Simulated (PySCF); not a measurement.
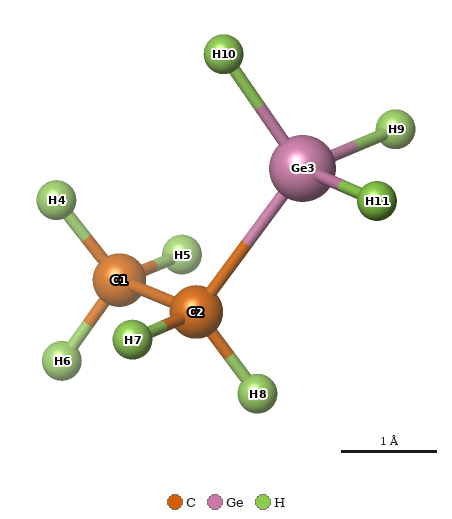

The starting structure (ball-and-stick view, seen at a tilt; atoms are numbered from 1 in the order of the input). Sticks mark near contacts.

**Geometry relaxation, with input and output: C₂H₈Ge**

C₂H₈Ge (ethylgermane), SMILES C[CH2][GeH3], computed with PBE0-D3(BJ)/def2-SVP geometry optimisation, gas phase (PySCF 2.14.0).

Input file
```
{"job": {"xc": "PBE0", "basis": "def2-SVP", "d3": "d3bj", "grid": 1, "kind": "geom"}, "charge": 0, "multiplicity": 1}
C     -1.293334     0.624986    -0.166010
C     -0.411996    -0.616517    -0.124683
Ge     1.482514    -0.186818     0.224689
H     -1.248080     1.158223     0.782396
H     -0.962394     1.304205    -0.950161
H     -2.331411     0.358970    -0.359910
H     -0.771145    -1.297837     0.649364
H     -0.484502    -1.153214    -1.072696
H      2.046584     0.706718    -0.834100
H      1.651154     0.523480     1.530005
H      2.333459    -1.416856     0.269179
```

The first line tells a small driver script what to run in PySCF; the rest is the geometry in Å.

Machine: 1 CPU thread, shared host.

Launched with:
```bash
OMP_NUM_THREADS=1 python <driver script> task.json out
```

Log
```
step   0  E = -2157.33814470  max force = 0.016085
step   1  E = -2157.34115835  max force = 0.003904
step   2  E = -2157.34135500  max force = 0.000500
step   3  E = -2157.34135815  max force = 0.000067
optimisation converged
```

Trajectory as extended XYZ (Å, eV, eV/Å), 4 frames, from step=0 to step=3
```
11
Properties=species:S:1:pos:R:3:forces:R:3 step=0 energy=-58704.16103
C    -1.2933    0.6250   -0.1660    0.3814  -0.3990   0.0300
C    -0.4120   -0.6165   -0.1247    0.1866   0.4640   0.0714
Ge    1.4825   -0.1868    0.2247   -0.8271  -0.3540  -0.1710
H    -1.2481    1.1582    0.7824   -0.0717   0.2882   0.3332
H    -0.9624    1.3042   -0.9502    0.0326   0.3416  -0.2893
H    -2.3314    0.3590   -0.3599   -0.4272  -0.0220  -0.0712
H    -0.7712   -1.2978    0.6494    0.0168  -0.2764   0.2565
H    -0.4845   -1.1532   -1.0727    0.0972  -0.2314  -0.2846
H     2.0466    0.7067   -0.8341    0.2146   0.5377  -0.6930
H     1.6511    0.5235    1.5300   -0.0286   0.4205   0.8023
H     2.3335   -1.4169    0.2692    0.4256  -0.7692   0.0156
11
Properties=species:S:1:pos:R:3:forces:R:3 step=1 energy=-58704.24304
C    -1.2895    0.6352   -0.1630   -0.0315   0.0777   0.0007
C    -0.4067   -0.6032   -0.1226   -0.0121  -0.1386  -0.0125
Ge    1.4839   -0.2101    0.2219    0.1988   0.0832   0.0389
H    -1.2585    1.1877    0.7906   -0.0067  -0.0118  -0.0247
H    -0.9727    1.3348   -0.9540   -0.0138  -0.0156   0.0189
H    -2.3440    0.3768   -0.3577    0.0398   0.0075   0.0074
H    -0.7502   -1.3041    0.6582    0.0318   0.0346  -0.0257
H    -0.4651   -1.1575   -1.0757    0.0205   0.0290   0.0389
H     2.0431    0.7200   -0.8948   -0.0751  -0.1405   0.1669
H     1.6307    0.5276    1.5853   -0.0130  -0.1120  -0.2008
H     2.3370   -1.5102    0.2631   -0.1387   0.1866  -0.0082
11
Properties=species:S:1:pos:R:3:forces:R:3 step=2 energy=-58704.24839
C    -1.2907    0.6317   -0.1635   -0.0037   0.0098   0.0002
C    -0.4025   -0.6053   -0.1220   -0.0209  -0.0134  -0.0050
Ge    1.4848   -0.2016    0.2224    0.0257   0.0070   0.0054
H    -1.2622    1.1847    0.7891   -0.0021  -0.0032  -0.0062
H    -0.9767    1.3313   -0.9549   -0.0039  -0.0044   0.0044
H    -2.3433    0.3693   -0.3580    0.0084   0.0021   0.0017
H    -0.7410   -1.3053    0.6599    0.0082   0.0052  -0.0013
H    -0.4563   -1.1590   -1.0740    0.0071   0.0047   0.0049
H     2.0398    0.7193   -0.8862   -0.0070  -0.0139   0.0171
H     1.6310    0.5283    1.5756   -0.0004  -0.0110  -0.0207
H     2.3264   -1.4942    0.2624   -0.0113   0.0172  -0.0005
11
Properties=species:S:1:pos:R:3:forces:R:3 step=3 energy=-58704.24847
C    -1.2919    0.6312   -0.1639    0.0011  -0.0001   0.0003
C    -0.4025   -0.6048   -0.1218    0.0023   0.0000   0.0004
Ge    1.4855   -0.2007    0.2227   -0.0035   0.0009  -0.0005
H    -1.2644    1.1846    0.7883   -0.0005   0.0001  -0.0002
H    -0.9791    1.3306   -0.9556   -0.0005  -0.0001  -0.0002
H    -2.3440    0.3675   -0.3582    0.0001  -0.0002   0.0001
H    -0.7390   -1.3047    0.6607    0.0000   0.0000   0.0002
H    -0.4542   -1.1588   -1.0735    0.0002  -0.0002  -0.0002
H     2.0407    0.7189   -0.8848    0.0005   0.0006  -0.0010
H     1.6326    0.5283    1.5745    0.0002   0.0005   0.0011
H     2.3256   -1.4927    0.2624    0.0000  -0.0015  -0.0001
```

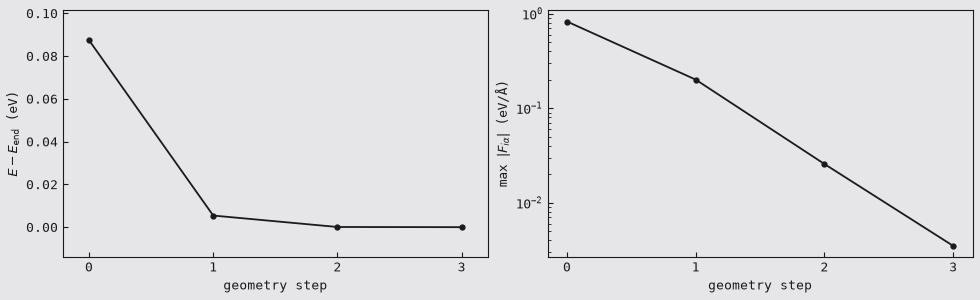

Progress of the relaxation, step by step (steps are counted from 0).

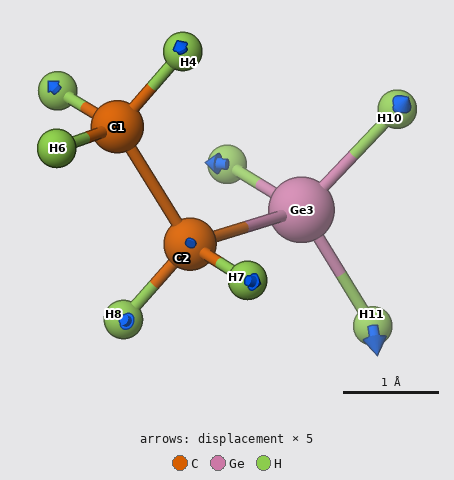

The starting structure with the displacements as blue arrows, magnified 5 times (ball-and-stick view, seen at a tilt). The two geometries are laid on each other by the best rigid fit. After 3 geometry steps the energy has fallen by 0.087 eV. The largest force component goes from 0.83 to 0.0035 eV/Å. The largest move after the best rigid fit is that of H11, 0.068 Å. Largest moves by element: H 0.068 Å, C 0.016 Å, Ge 0.009 Å. Among the contacts that change: Ge3–H10 1.496 → 1.543 Å, C1–H4 1.089 → 1.102 Å, C2–Ge3 1.974 → 1.961 Å. (Atoms are counted from 1 in the order of the input.)

Results in brief

```csv
quantity,value
outcome,converged
total energy,−2157.341358 hartree
dipole moment,0.82 D
point group,Cs
wall time,13 s
peak memory,0.41 GiB
```

Hardware: one thread of Arm Neoverse V2. The machine was shared with other jobs.
